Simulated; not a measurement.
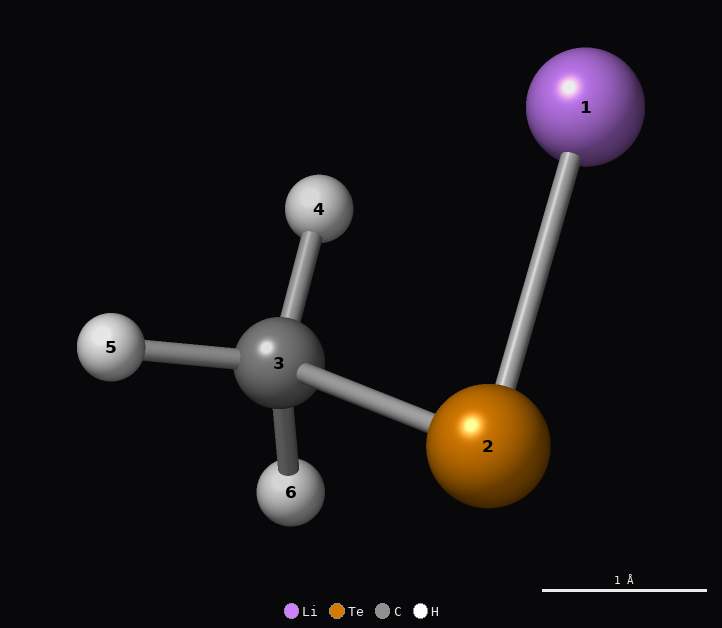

Orthographic view with a scale bar. The computed structure is the end point of a PBE0-D4/def2-TZVP optimisation. No frequency run is at hand to confirm it as a minimum.

Give an XYZ file in the frame of the picture: x to the right, y up, z towards the viewer, origin at the mean of the atomic positions.

```xyz
6
CH3LiTe
Li   1.47   1.35   0.38
Te   0.87  -0.73   1.47
C   -0.41  -0.22  -0.23
H   -0.16   0.72  -0.75
H   -1.43  -0.12   0.11
H   -0.34  -1.01  -0.98
```

Time and hardware: the PBE0-D4/def2-TZVP run behind this (6 atoms in its input) took 15 s of wall time on 2 threads of Arm Neoverse V2. The host was shared, and the program was a development build.
